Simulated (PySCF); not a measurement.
**One shape, several levels: triplet NH3**

Aim: a comparison of 6 runs (UB3LYP/6-31G*, U-r2SCAN/def2-TZVPPD, U-revPBE/def2-TZVPPD, U-wB97M-V/def2-TZVPPD, UCAM-B3LYP/def2-TZVPPD, UM06-L/def2-TZVPPD) of triplet NH3. Input form: a Python script.

The calculation is run with PySCF 2.14.0.

4 further runs of the same task are left out: 4 set aside as unsound or not needed.

## (1) The structure to begin with

NH3 has 4 atoms, charge 0, and is taken as a triplet. SMILES of the parent species: `N`. The coordinates come from a GFN2-xTB relaxation. That shape belongs to the parent species and isn't relaxed for this state.

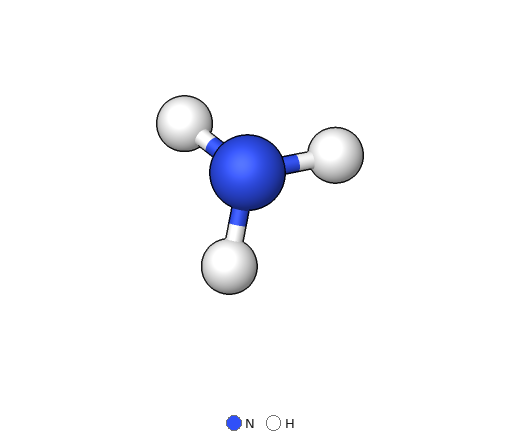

The structure, seen from a chosen angle (nitrogen blue, hydrogen white).

## (2) The energy at UB3LYP/6-31G(d) (spherical functions) (run 1)

File run.py:

```python
from pyscf import gto, dft

molecule = gto.M(
    atom=[
    ('N', (-0.068160, 0.242830, 0.108060)),
    ('H', (0.491930, -0.300470, 0.753380)),
    ('H', (-0.891960, -0.300620, -0.118350)),
    ('H', (0.468190, 0.358250, -0.743090)),
],
    spin=2,
    max_memory=1860,
    basis='6-31g*',
    verbose=4,
    charge=0,
)

calc0 = dft.UKS(molecule)
calc0.xc = 'b3lyp'
calc0.conv_tol = 1e-10
calc0.grids.level = 5
calc0.kernel()
if not calc0.converged:
    calc0 = calc0.newton().run(calc0.mo_coeff, calc0.mo_occ)

e_tot = calc0.e_tot
print('E = %.10f Eh' % e_tot)
```

Started as:

```console
OMP_NUM_THREADS=1 python run.py
```

The program printed:

```text
PySCF version 2.14.0

[... 53 lines left out ...]
[... the frontier-level lines of each cycle are left out ...]
[... 11 lines left out ...]
[... 11 lines left out ...]
[... 11 lines left out ...]
[... 1 line left out ...]
cycle= 7 E= -56.279281674545  delta_E= -1.2e-08  |g|= 6.07e-06  |ddm|= 0.000227


cycle= 8 E= -56.2792816745817  delta_E= -3.67e-11  |g|= 4.34e-07  |ddm|= 1.34e-05


Extra cycle  E= -56.2792816745818  delta_E= -1.14e-13  |g|= 1.38e-07  |ddm|= 1.78e-06
converged SCF energy = -56.2792816745818  <S^2> = 2.0013398  2S+1 = 3.0008931
E = -56.2792816746 Eh
```

Wall time 2.8 s (1 thread of Arm Neoverse V1, shared host); peak memory 0.19 GiB.

## (3) A single-point energy at U-r2SCAN/def2-TZVPPD (run 2)

File job.py:

```python
from pyscf import gto, dft

molecule = gto.M(
    atom='''
N     -0.068160     0.242830     0.108060
H      0.491930    -0.300470     0.753380
H     -0.891960    -0.300620    -0.118350
H      0.468190     0.358250    -0.743090
''',
    max_memory=1860,
    basis='def2-tzvppd',
    spin=2,
    verbose=3,
)

ks = dft.UKS(molecule)
ks.xc = 'r2scan'
ks.grids.level = 5
ks.conv_tol = 1e-10
ks.kernel()
if not ks.converged:
    ks = ks.newton().run(ks.mo_coeff, ks.mo_occ)

e_final = ks.e_tot
print('E(%s) = %.9f' % ('R2SCAN', e_final))
```

Started as:

```console
OMP_NUM_THREADS=1 python job.py
```

The program printed:

```text
WARN: HOMO 0.000134144651930512 >= LUMO -0.331503110850477

WARN: HOMO -0.0899254466631731 >= LUMO -0.317294622941425

WARN: HOMO -0.0858431398301178 >= LUMO -0.279652525198316

WARN: HOMO -0.0883233213131049 >= LUMO -0.287426775037353

WARN: HOMO -0.0881418483230902 >= LUMO -0.286868199479365

WARN: HOMO -0.0882862593848657 >= LUMO -0.286997015811039

WARN: HOMO -0.0882616079628065 >= LUMO -0.286956016469624

WARN: HOMO -0.0882671373628057 >= LUMO -0.286957127195997

WARN: HOMO -0.0882671946183606 >= LUMO -0.286957100845015

WARN: HOMO -0.0882671562699571 >= LUMO -0.286956860763887

converged SCF energy = -56.3238598654536  <S^2> = 2.0037467  2S+1 = 3.0024968
E(R2SCAN) = -56.323859865
```

It took 25 s on 1 thread of Arm Neoverse V1, shared host; peak memory 0.49 GiB.

## (4) The energy at U-revPBE/def2-TZVPPD (run 3)

File start.xyz:

```xyz
4

N     -0.068160     0.242830     0.108060
H      0.491930    -0.300470     0.753380
H     -0.891960    -0.300620    -0.118350
H      0.468190     0.358250    -0.743090
```

File calc.py:

```python
from pyscf import gto, dft

mol = gto.M(
    atom='start.xyz',
    verbose=3,
    basis='def2-tzvppd',
    spin=2,
    max_memory=1860,
    charge=0,
)

mf = dft.UKS(mol, xc='revpbe')
mf.grids.level = 5
mf.conv_tol = 1e-10
mf.kernel()
if not mf.converged:
    mf = mf.newton().run(mf.mo_coeff, mf.mo_occ)

e_tot = mf.e_tot
print('Final energy', e_tot)
```

Started as:

```console
OMP_NUM_THREADS=1 python calc.py
```

The program printed:

```text
WARN: HOMO -0.0263200303067279 >= LUMO -0.318264291094074

WARN: HOMO -0.0906365489752545 >= LUMO -0.356697188140814

WARN: HOMO -0.0818831280776564 >= LUMO -0.314134021102902

WARN: HOMO -0.0808419010408912 >= LUMO -0.313857685042159

WARN: HOMO -0.0813339169687097 >= LUMO -0.314351329825918

WARN: HOMO -0.0812333313190265 >= LUMO -0.314211605847419

WARN: HOMO -0.0812391449387775 >= LUMO -0.314204241130739

WARN: HOMO -0.0812413490753414 >= LUMO -0.31420995539802

WARN: HOMO -0.0812415984983659 >= LUMO -0.314209682836172

WARN: HOMO -0.0812417522761422 >= LUMO -0.314210124734956

converged SCF energy = -56.3412285167012  <S^2> = 2.0019202  2S+1 = 3.0012798
Final energy -56.3412285167012
```

It took 9.6 s on 1 thread of Arm Neoverse V1, shared host; peak memory 0.43 GiB.

Runs 4 to 5 aren't shown in full; the table further down has their settings and results.

## (5) A single-point energy at UM06-L/def2-TZVPPD (run 6)

File run.py:

```python
from pyscf import gto, dft

mol = gto.M(
    atom='N -0.068160 0.242830 0.108060; H 0.491930 -0.300470 0.753380; H -0.891960 -0.300620 -0.118350; H 0.468190 0.358250 -0.743090',
    verbose=3,
    max_memory=1860,
    basis='def2-tzvppd',
    spin=2,
)

mf = dft.UKS(mol, xc='m06-l')
mf.conv_tol = 1e-10
mf.grids.level = 5
mf.kernel()
if not mf.converged:
    mf = mf.newton().run(mf.mo_coeff, mf.mo_occ)

energy = mf.e_tot
print('E(%s) = %.9f' % ('M06-L', energy))
```

Started as:

```console
OMP_NUM_THREADS=1 python run.py
```

The program printed:

```text
WARN: HOMO 0.00163800245939427 >= LUMO -0.329852718081682

WARN: HOMO -0.0887381218267578 >= LUMO -0.321568673183222

WARN: HOMO -0.0806933210940173 >= LUMO -0.270707645212084

WARN: HOMO -0.0815889235691429 >= LUMO -0.27107245078539

WARN: HOMO -0.0816456057302517 >= LUMO -0.269312018149435

WARN: HOMO -0.0815660622925449 >= LUMO -0.269114832415923

WARN: HOMO -0.0816517512994039 >= LUMO -0.269149329352892

WARN: HOMO -0.0816899557277537 >= LUMO -0.269172256003493

WARN: HOMO -0.0817009107674451 >= LUMO -0.269185431158796

WARN: HOMO -0.0817001016141177 >= LUMO -0.269182874723519

WARN: HOMO -0.0817001470603529 >= LUMO -0.26918328656442

converged SCF energy = -56.3323881102278  <S^2> = 2.0045368  2S+1 = 3.003023
E(M06-L) = -56.332388110
```

It took 27 s on 1 thread of Arm Neoverse V1, shared host; peak memory 0.49 GiB.

## (6) The series

```csv
run,level,nlc grid,energy (Eh),dipole moment (D),HOMO energy (eV),⟨S²⟩,wall time
1,UB3LYP/6-31G* (spherical functions),–,-56.279282,0.31,-0.70,2.001,2.8 s
2,U-r2SCAN/def2-TZVPPD,–,-56.323860,0.67,-2.40,2.004,25 s
3,U-revPBE/def2-TZVPPD,–,-56.341229,0.72,-2.21,2.002,9.6 s
4,U-wB97M-V/def2-TZVPPD,1,-56.314374,0.75,-4.25,2.002,45 s
5,UCAM-B3LYP/def2-TZVPPD,–,-56.326012,0.60,-3.63,2.002,15 s
6,UM06-L/def2-TZVPPD,–,-56.332388,0.50,-2.22,2.005,27 s
```

## (7) What came out

| quantity | value |
| --- | --- |
| run 6: total energy | -56.33239 Eh |
| run 6: dipole moment | 0.50 D |
| run 6: HOMO energy (highest over α and β) | -2.22 eV |
| run 6: ⟨S²⟩ | 2.005 |

**Reading.** The dipole moment (its size) runs from 0.31 D (UB3LYP/6-31G*) to 0.75 D (U-wB97M-V/def2-TZVPPD). The two ends differ in method and basis. Totals of different functionals can't be ranked against each other. All runs together took 2.1 min, the longest 45 s.
